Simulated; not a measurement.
# Simulated STM of Ni(110)-(2x1)-O added row, part 3 of 4

Wanted: filled- and empty-state images of Ni(110)-(2x1)-O added row.

Plane-wave DFT, r2SCAN, built-in PAW (the session's first sound run).

So far, work function, upper face (eV): step 2 (relaxation) 4.85; step 3 (band densities for the images) 4.86.

## 4. Another functional: hamiltonian.xc = "pbe"

This step: plane-wave DFT, PBE, built-in PAW; Tersoff-Hamann images, but for the change named below.

The geometry is kept and the functional is PBE; other changes against the main runs: but for the change named below files and cutoff 500 → 420.

The input, input.yaml:

```yaml
crystal:
  lattice:
    - [3.52, 0.0, 0.0]
    - [0.0, 4.9780317396, 0.0]
    - [0.0, 0.0, 22.0780317396]
  atoms:
    - { symbol: Ni, position: [0.0, 0.0, 0.3849980877], spin: 0.7 }
    - { symbol: Ni, position: [0.0, 0.5, 0.3849980877], spin: 0.7 }
    - { symbol: Ni, position: [0.5, 0.25, 0.4413666965], spin: 0.7 }
    - { symbol: Ni, position: [0.5, 0.75, 0.4413666965], spin: 0.7 }
    - { symbol: Ni, position: [0.0, 0.0, 0.4924925283], spin: 0.7 }
    - { symbol: Ni, position: [0.0, 0.5, 0.4954138194], spin: 0.7 }
    - { symbol: Ni, position: [0.5, 0.2538811704, 0.5498951834], spin: 0.7 }
    - { symbol: Ni, position: [0.5, 0.7461188296, 0.5498951834], spin: 0.7 }
    - { symbol: Ni, position: [0.0, 0.0, 0.6054472472], spin: 0.7 }
    - { symbol: O, position: [0.5, 0.0, 0.6184209534] }
magnetization:
  spin_polarized: true
kpoints:
  mp_grid: { grid: [18, 12, 1] }
hamiltonian:
  xc: pbe
scf:
  occupations: { method: fermi_dirac, width: 0.05 }
  convergence: { dr2_threshold: 1.0e-09 }
  n_extra_bands: 22
efield:
  axis: 3
  dipole_correction: true
  ramp_position: 0.97
  ramp_width: 0.06
output:
  band_densities: [{ e_range: [-0.7, 0] }, { e_range: [0, 0.7] }]
  write_potential: true
  write_density: true
  volumetric_format: npy
```

Started as:

```bash
dft run input.yaml --threads 4 --pin off --max-ram 12288MiB --backend cpu --events-out ev --progress --plain --runs-dir out
```

Numbers of over 12 decimals in the logs are rounded to 6 here.

The program printed:

```text
[...]
Crystal: 10 atoms, lattice volume = 386.866 Å³
Basis set: ecut = 420 eV, 7551 PW (Γ)
Bands: 106, of which v1, the nominal top of the filled ones, is band 84 counted from 1 (83 counted from 0)
Symmetry: 4 space group operations
k-points: 70 of 216
[...]
Starting moments: Σ|m| = 6.3 μB on 9 of 10 sites
[...]
SCF iter   1: F=—  HF=-53111.603662 eV  |F-HF|=—  |Δ(HF+E_count)|=         —  Δρ=3.88e-2 (↑2.94e-2 ↓3.88e-2)  dr2=1.16e1  dr2_m=2.61e0  M=8.306 μB ∫|m|=8.702 μB  β_m=0.94  ethr=3.10e-3  p=0.000 e·Å  D=7.27e-7 V/Å  ΔV_dip=-0.00 eV  dr2_dipole=1.53e-2  V_vac-E_F(+/−)=6.91/6.91 eV  ⟨swp⟩=9.7  Hψ=75226  notcnv=0  defer=637
[...]
SCF iter   2: F=—  HF=-53112.403715 eV  |F-HF|=—  |Δ(HF+E_count)|=   8.00e-1  Δρ=1.61e-2 (↑1.61e-2 ↓1.53e-2)  dr2=3.53e0  dr2_m=5.30e-2  M=7.680 μB ∫|m|=8.385 μB  β_m=0.32  ethr=3.10e-3  p=0.031 e·Å  D=1.47e-2 V/Å  ΔV_dip=-0.32 eV  dr2_dipole=7.38e-2  V_vac-E_F(+/−)=5.63/5.96 eV  ⟨swp⟩=2.4  Hψ=25236  notcnv=0  defer=1513
density mixer auto → msr1: a metal under ldos (density of states about μ 3.29 of a free-electron gas's, 96 screened modes)
SCF iter   3: F=—  HF=-53115.926434 eV  |F-HF|=—  |Δ(HF+E_count)|=    3.52e0  Δρ=1.15e-2 (↑1.15e-2 ↓9.98e-3)  dr2=1.01e0  dr2_m=1.96e-1  M=7.456 μB ∫|m|=8.245 μB  β_m=0.47  ethr=2.10e-3  p=0.033 e·Å  D=1.57e-2 V/Å  ΔV_dip=-0.35 eV  dr2_dipole=8.40e-2  V_vac-E_F(+/−)=5.01/5.36 eV  ⟨swp⟩=2.6  Hψ=22999  notcnv=0  defer=1513
[...]
SCF iter  20: F=-53119.795922 eV  HF=-53119.795922 eV  |F-HF|=2.91e-11  |Δ(HF+E_count)|=  4.73e-10  Δρ=3.40e-7 (↑6.00e-8 ↓3.40e-7)  dr2=6.10e-10  dr2_m=8.88e-11  M=6.508 μB ∫|m|=7.327 μB  ethr=1.00e-12  p=-0.040 e·Å  D=-1.87e-2 V/Å  ΔV_dip=0.41 eV  dr2_dipole=2.50e-12  V_vac-E_F(+/−)=4.85/4.44 eV  ⟨swp⟩=13.5  Hψ=62406  notcnv=0
SCF 1 converged in 20 iterations: F = -53119.795922 eV  dr2 = 6.10e-10
[...]
SCF converged after 20 iterations
Magnetization: 6.5078 μB (87.2539 up, 80.7461 down)
Absolute magnetization: 7.3332 μB (∫|ρ↑−ρ↓|, with the PAW one-centre terms)
[...]
Per-site moments (μB) at R_I (Å): [(0.766662, 0.978972), (0.845043, 1.005577), (0.704948, 0.988421), (0.704948, 0.988421), (0.798584, 0.978972), (0.756931, 1.005577), (0.717407, 0.813177), (0.717407, 0.813177), (0.576518, 0.735552), (0.161288, 0.735552)]
Free energy (F): -53119.795922 eV
[...]
Internal energy: -53119.670355 eV  (E = F + TS)
E sigma→0 (E₀):  -53119.733139 eV
Entropy (-TS):   -0.125567 eV (-12.557 meV/atom)
Fermi energy:    1.424772 eV
Dipole field:    D = -0.018653 V/Å  (p = -0.039879 e·Å, saw-weighted, corrected)
Work function:   Φ+ = 4.8484 eV   Φ− = 4.4366 eV
[...]
--- Band table (eV; the first three rows and the last of 140) ---
  k-point 0 ↑: bands = [... 80 lower, 0.7117, 0.7122, 0.7826, 0.8465, 0.8871, 0.9077, 0.9635, 2.1487, ... 18 higher]
  k-point 1 ↑: bands = [... 80 lower, 0.7025, 0.7167, 0.7820, 0.8094, 0.8543, 0.9366, 0.9614, 1.8955, ... 18 higher]
  k-point 2 ↑: bands = [... 80 lower, 0.6653, 0.6930, 0.7509, 0.7944, 0.7967, 0.9252, 0.9648, 1.4094, ... 18 higher]
  k-point 69 ↓: bands = [... 80 lower, 1.3496, 1.3784, 1.5483, 1.7371, 1.8804, 1.9360, 2.0246, 2.2052, ... 18 higher]
--- Band densities, each state counted as filled ---
  window                                       electrons  max residual (eV)  cut levels
  e_range: [-0.7, 0]                 4.365741 + 8.944444             4.3e-6           0
  e_range: [0, 0.7]                  1.041667 + 6.699074             4.9e-4           0
```

The job ended after 8.2 min (4 threads of Arm Neoverse V1, shared host; peak memory 5.2 GiB).

This step gave:

* energy at zero smearing: -53119.7331 eV
* total moment: 6.508 μB
* work function, upper face: 4.848 eV
* work function, lower face: 4.437 eV
* dipole along the normal: -0.03988 e·Å
* decay constant at -0.7 V: 1.367 Å⁻¹
* decay constant at +0.7 V: 1.300 Å⁻¹
* step between the vacuum levels: 0.4118 eV

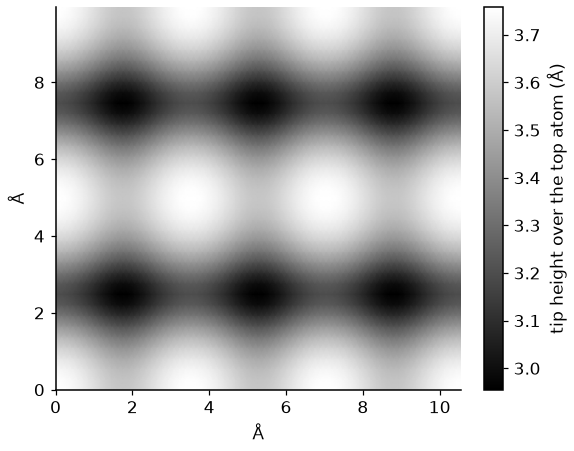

Tip height over the top atom over a1 and a2. Constant current at the density 4.141e-06 e/Å^3, sample bias -0.7 V. The cell is repeated, with its origin at the lower left corner.

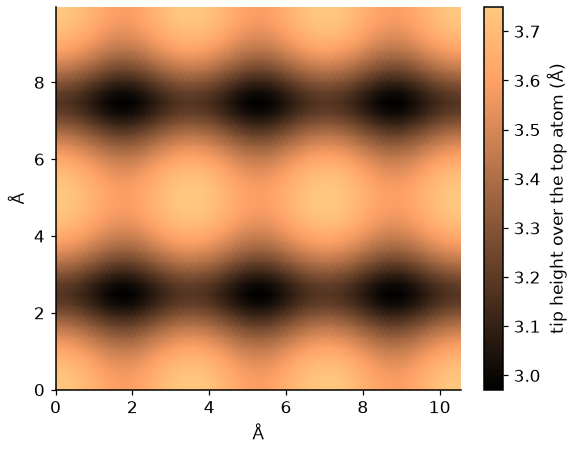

Tip height over the top atom over a1 and a2. Constant current at the density 3.432e-06 e/Å^3, sample bias -0.7 V, tip polarisation 0.4 along the up spin. The cell is repeated, with its origin at the lower left corner.

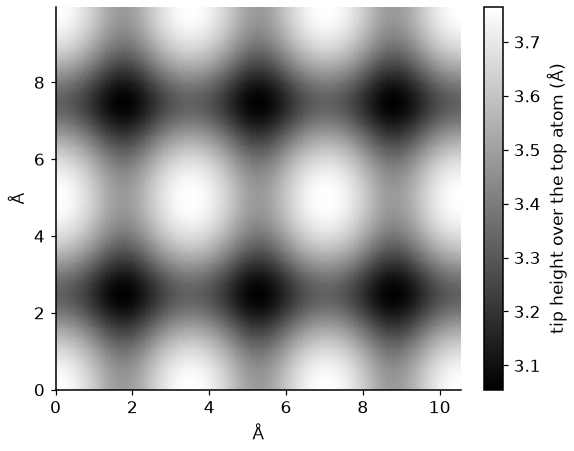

Tip height over the top atom over a1 and a2. Constant current at the density 2.352e-06 e/Å^3, sample bias +0.7 V. The cell is repeated, with its origin at the lower left corner.

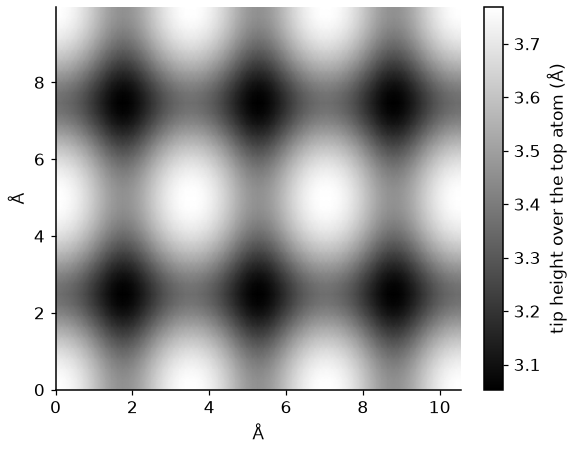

Tip height over the top atom over a1 and a2. Constant current at the density 1.937e-06 e/Å^3, sample bias +0.7 V, tip polarisation 0.4 along the up spin. The cell is repeated, with its origin at the lower left corner.

Site moment by atom:

```csv
atom,site moment (μB)
Ni1,0.767
Ni2,0.845
Ni3,0.705
Ni4,0.705
Ni5,0.799
Ni6,0.757
Ni7,0.717
Ni8,0.717
Ni9,0.577
O10,0.161
```

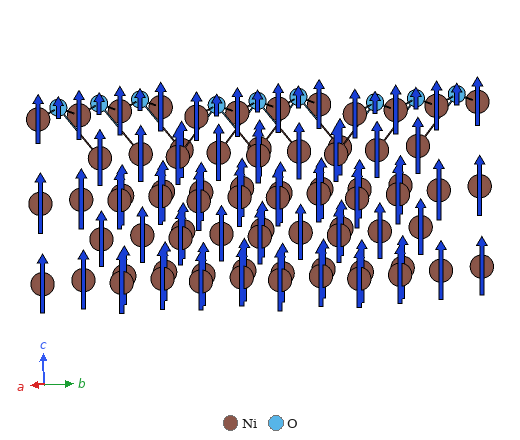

Site moment as arrows, the longest 0.845 μB. Up and down stand for the sign. Arrows give size and sign along the axis of quantisation, drawn up and down the page. Each arrow also spans its atom, so small moments look longer than they are. 3×2×1 cells are drawn. Some periodic images of atoms are drawn too.

The work function comes to 4.85 eV, -0.01 eV from the first level.

## 5. Another functional: hamiltonian.xc = "lda"

This step: plane-wave DFT, LDA, built-in PAW; Tersoff-Hamann images, but for the change named below.

The geometry is kept and the functional is LDA; other changes against the main runs: but for the change named below files and cutoff 500 → 420.

Edit input.yaml of step 4 so:

```diff
@@ -21,3 +21,3 @@
 hamiltonian:
-  xc: pbe
+  xc: lda
 scf:
```

The program printed:

```text
[...]
Crystal: 10 atoms, lattice volume = 386.866 Å³
Basis set: ecut = 420 eV, 7551 PW (Γ)
Bands: 106, of which v1, the nominal top of the filled ones, is band 84 counted from 1 (83 counted from 0)
Symmetry: 4 space group operations
k-points: 70 of 216
[...]
Starting moments: Σ|m| = 6.3 μB on 9 of 10 sites
[...]
SCF iter   1: F=—  HF=-52501.235710 eV  |F-HF|=—  |Δ(HF+E_count)|=         —  Δρ=4.23e-2 (↑2.43e-2 ↓4.23e-2)  dr2=1.23e1  dr2_m=2.30e0  M=8.177 μB ∫|m|=8.521 μB  β_m=1.00  ethr=3.10e-3  p=0.000 e·Å  D=7.27e-7 V/Å  ΔV_dip=-0.00 eV  dr2_dipole=5.14e-3  V_vac-E_F(+/−)=7.19/7.19 eV  ⟨swp⟩=9.8  Hψ=76139  notcnv=0  defer=650
[...]
SCF iter  19: F=-52509.058473 eV  HF=-52509.058473 eV  |F-HF|=2.55e-10  |Δ(HF+E_count)|=  8.08e-10  Δρ=2.58e-7 (↑3.54e-8 ↓2.58e-7)  dr2=3.42e-10  dr2_m=4.67e-11  M=6.327 μB ∫|m|=6.910 μB  ethr=1.00e-12  p=-0.042 e·Å  D=-1.96e-2 V/Å  ΔV_dip=0.43 eV  dr2_dipole=1.47e-11  V_vac-E_F(+/−)=5.28/4.85 eV  ⟨swp⟩=2.2  Hψ=34760  notcnv=0
SCF 1 converged in 19 iterations: F = -52509.058473 eV  dr2 = 3.42e-10
[...]
SCF converged after 19 iterations
Magnetization: 6.3274 μB (87.1637 up, 80.8363 down)
Absolute magnetization: 6.9154 μB (∫|ρ↑−ρ↓|, with the PAW one-centre terms)
[...]
Per-site moments (μB) at R_I (Å): [(0.736096, 0.978972), (0.819665, 1.005577), (0.679688, 0.988421), (0.679688, 0.988421), (0.766742, 0.978972), (0.730531, 1.005577), (0.683860, 0.813177), (0.683860, 0.813177), (0.537596, 0.735552), (0.156252, 0.735552)]
Free energy (F): -52509.058473 eV
[...]
Internal energy: -52508.914232 eV  (E = F + TS)
E sigma→0 (E₀):  -52508.986353 eV
Entropy (-TS):   -0.144241 eV (-14.424 meV/atom)
Fermi energy:    0.991219 eV
Dipole field:    D = -0.019580 V/Å  (p = -0.041861 e·Å, saw-weighted, corrected)
Work function:   Φ+ = 5.2795 eV   Φ− = 4.8472 eV
[...]
--- Band table (eV; the first three rows and the last of 140) ---
  k-point 0 ↑: bands = [... 80 lower, 0.3257, 0.3352, 0.4366, 0.5006, 0.5289, 0.5515, 0.6052, 1.7618, ... 18 higher]
  k-point 1 ↑: bands = [... 80 lower, 0.3269, 0.3330, 0.4375, 0.4534, 0.4982, 0.5876, 0.6009, 1.5091, ... 18 higher]
  k-point 2 ↑: bands = [... 80 lower, 0.3062, 0.3282, 0.4000, 0.4398, 0.4424, 0.5584, 0.6199, 1.0240, ... 18 higher]
  k-point 69 ↓: bands = [... 80 lower, 0.8981, 0.9039, 1.0509, 1.3000, 1.4549, 1.4912, 1.5750, 1.7813, ... 18 higher]
--- Band densities, each state counted as filled ---
  window                                       electrons  max residual (eV)  cut levels
  e_range: [-0.7, 0]                 5.509259 + 9.250000             2.5e-6           0
  e_range: [0, 0.7]                  1.013889 + 6.495370             4.7e-4           0
```

Run time: 8 min. Hardware: 4 threads; peak memory 5.2 GiB; 31 min of CPU time.

This step gave:

* energy at zero smearing: -52508.9864 eV
* total moment: 6.327 μB
* work function, upper face: 5.279 eV
* work function, lower face: 4.847 eV
* dipole along the normal: -0.04186 e·Å
* decay constant at -0.7 V: 1.418 Å⁻¹
* decay constant at +0.7 V: 1.370 Å⁻¹
* step between the vacuum levels: 0.4323 eV

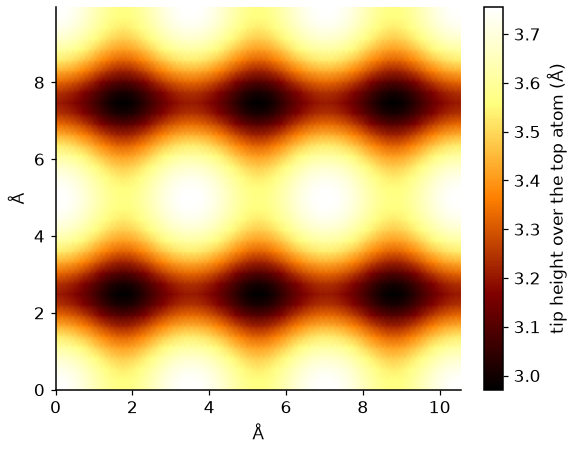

Tip height over the top atom over a1 and a2. Constant current at the density 3.285e-06 e/Å^3, sample bias -0.7 V. The cell is repeated, with its origin at the lower left corner.

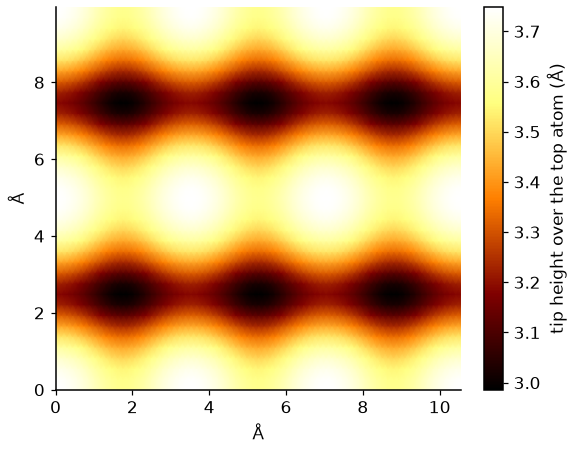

Tip height over the top atom over a1 and a2. Constant current at the density 2.755e-06 e/Å^3, sample bias -0.7 V, tip polarisation 0.4 along the up spin. The cell is repeated, with its origin at the lower left corner.

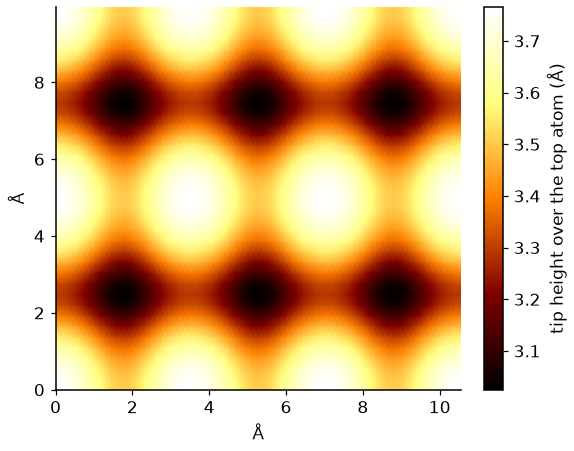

Tip height over the top atom over a1 and a2. Constant current at the density 1.790e-06 e/Å^3, sample bias +0.7 V. The cell is repeated, with its origin at the lower left corner.

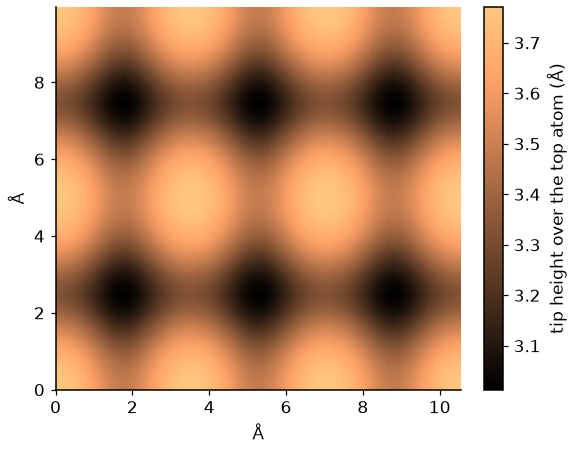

Tip height over the top atom over a1 and a2. Constant current at the density 1.428e-06 e/Å^3, sample bias +0.7 V, tip polarisation 0.4 along the up spin. The cell is repeated, with its origin at the lower left corner.

Site moment by atom:

```csv
atom,site moment (μB)
Ni1,0.736
Ni2,0.820
Ni3,0.680
Ni4,0.680
Ni5,0.767
Ni6,0.731
Ni7,0.684
Ni8,0.684
Ni9,0.538
O10,0.156
```

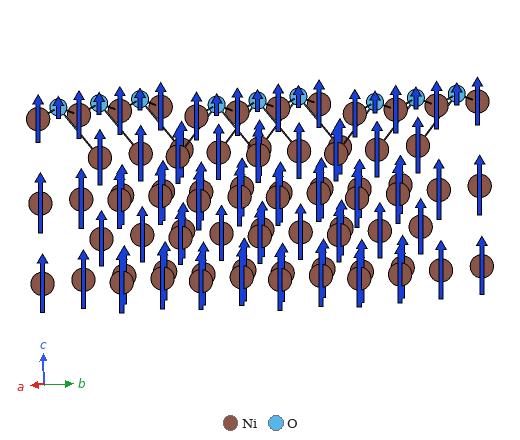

Site moment as arrows, the longest 0.820 μB. Up and down stand for the sign. Arrows give size and sign along the axis of quantisation, drawn up and down the page. Each arrow also spans its atom, so small moments look longer than they are. 3×2×1 cells are drawn. Some periodic images of atoms are drawn too.

The work function comes to 5.28 eV, +0.42 eV from the first level.

(Continued in part 4 of 4.)

[Logs are printed without paths, hosts, clocks, repeated set-up lines and the standing remarks that a program may print on its own settings, such as how far it seeks lower states.]

[Hosts, paths, dates, database ids (printed as entryN), source tags and the programs' standing remarks are cut or masked in the printed files.]
